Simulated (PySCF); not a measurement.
ClFH$_{4}$NSi$_{2}$ (SMILES [NH][Si](F)([SiH3])Cl) (doublet)

Input file:

```
{"job": {"kind": "epr"}, "charge": 0, "multiplicity": 2}
Si     0.821056     0.466399    -0.223812
Si    -1.401561    -0.243850    -0.041838
F      1.063300     1.173841    -1.657444
Cl     1.217290     1.897500     1.213587
N      1.844263    -0.928507    -0.138333
H     -1.705600    -1.264283    -1.086047
H     -2.290253     0.944499    -0.204124
H     -1.587287    -0.832955     1.317325
H      2.083171    -1.235697     0.812107
```

Command:

```sh
OMP_NUM_THREADS=1 python cluster_run.py task.json out
```

Geometry: PBE0-D3(BJ)/def2-SVP.

All numbers below come from UKS B3LYP, IGLO-III on Cl F N Si, pcH-1 on H, non-relativistic, mean-field spin-orbit, GIAO (PySCF 2.14.0, density-fitted response routines).

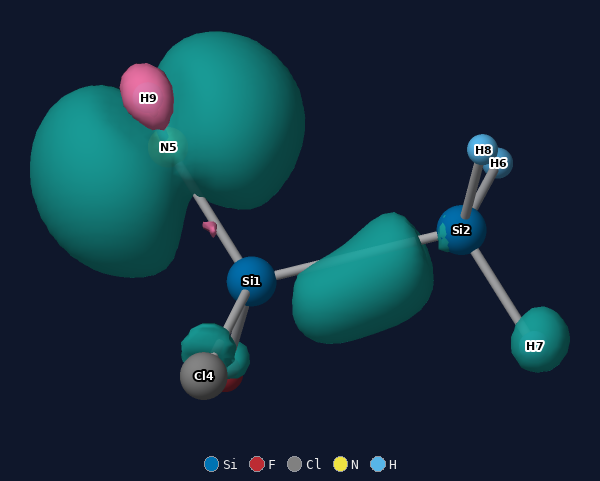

Figure 1. Isosurfaces of the spin density at +0.015 (teal) and −0.015 e/Å³ (pink), seen across its widest extent.

### Describe the spin distribution.

The unpaired spin (1 electron) lies mostly on N5 (about 0.8) and Si1 (about 0.1), in electrons by Hirshfeld's partition.

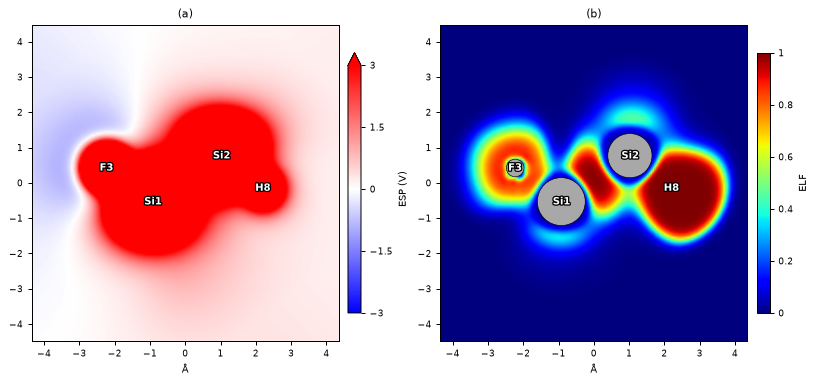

Figure 2. (a) electrostatic potential; (b) ELF on the plane of atoms Si2, Si1 and F3. Grey discs cover the atomic cores in the ELF map.

### Interpret the plot.

- The plane passes through Si, F and H nuclei.
- Si–F (1.62 Å): the ELF peaks at about 0.85 in the valence shell of F, 0.5 Å from its nucleus, and is about 0.50 at the midpoint.
- Si–Si (2.34 Å): the ELF peaks at about 1 between the atoms: a covalent bond.
- Si–H (1.49 Å): the ELF climbs to about 1 towards the hydrogen, as it does in any bond to H.
- The ELF also peaks beside F3, away from the bonds: non-bonding electrons, paired or unpaired.
- In this plane, outside the dense part of the molecule, the potential is most negative (−0.9 V) near F3.

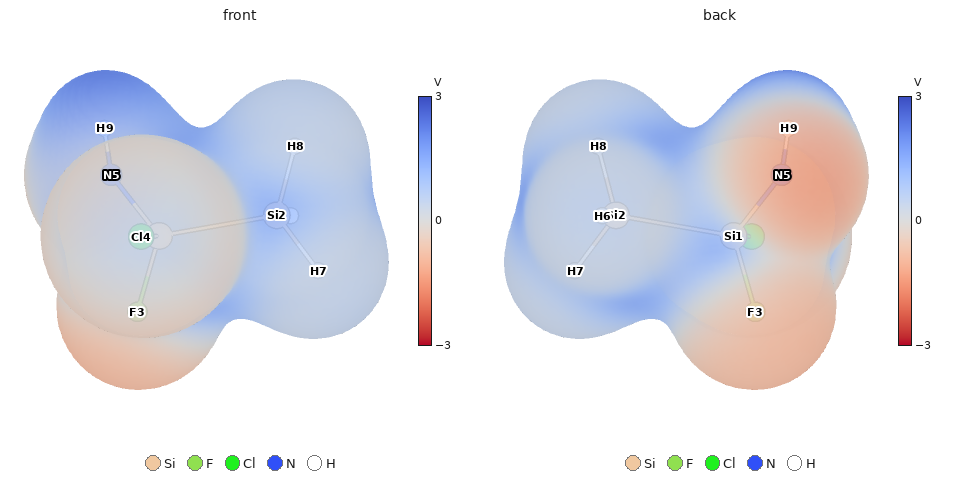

Figure 3. The molecular electrostatic potential painted on the density surface at 0.002 e/bohr³, seen from the front and from behind; red is negative and blue positive.

### Which sites attract a positive test charge, and which a negative one?

A positive charge is drawn to the negative regions and a negative charge to the positive ones. The most negative region (about −1.3 V, or −30 kcal/mol for a unit charge) lies over N5, the most positive (about +2.1 V, or +48 kcal/mol for a unit charge) over H9. Cl4 shows a σ-hole: about +0.4 V, or +9 kcal/mol for a unit charge at the tip opposite its bond, against about −0.1 V on its flanks. N5 is a likely acceptor of a hydrogen bond.

Timing: the PySCF run behind this (9 atoms in its input) took 51 s (wall time) on one thread of Arm Neoverse V1, with a peak memory of 0.88 GiB. The host was shared, so the time is rough.
